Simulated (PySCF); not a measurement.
```
atom    x (Å)    y (Å)    z (Å)
   C  -1.8067  -0.8230  -1.8077
   C  -1.0016  -0.2283  -0.9423
   C  -0.9955  -0.5231   0.4981
   C  -0.4930   0.4864   1.4524
   C  -0.6090   1.6936   1.9426
   C   0.3074  -0.7279   1.2943
   O   1.5627  -0.7296   0.7418
  Si   2.3425   0.0469  -0.4283
   F   3.8581  -0.2796  -0.0377
   H  -1.7896  -0.5831  -2.8562
   H  -2.5170  -1.5717  -1.4980
   H  -0.3026   0.5280  -1.2721
   H  -1.8156  -1.1577   0.8186
   H  -1.4454   2.3267   1.6917
   H   0.1176   2.0949   2.6308
   H   0.2559  -1.4815   2.0767
   H   2.1211  -0.5588  -1.7310
   H   2.2017   1.4941  -0.3796
```

Geometry: GFN2-xTB.

The calculation used PySCF, PBE0/pcSseg-1, SCF density, gas phase, non-relativistic.

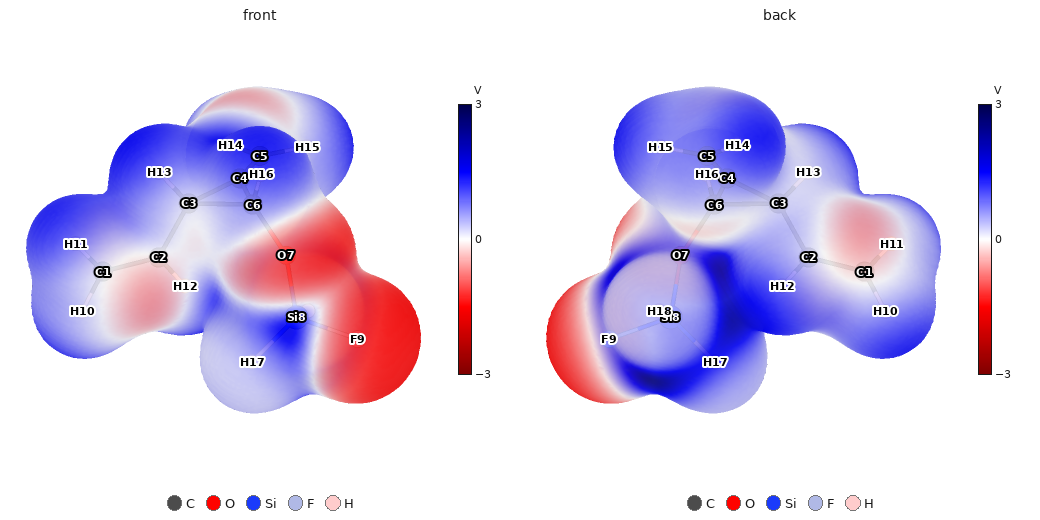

C6H9FOSi. The electrostatic potential painted on the density surface at 0.004 e/bohr³, seen from the front and from behind; the colour scale runs from red (negative) to blue (positive).

Where is the surface potential most negative and most positive?

Answer. The most negative region (about −1.4 V) lies over F9, the most positive (about +2.1 V) over Si8.

Cost: the PBE0/pcSseg-1 NMR shielding run behind this (18 atoms in its input) took 81 s on one thread of Arm Neoverse N1, with a peak memory of 0.93 GiB. The host was shared with other jobs.
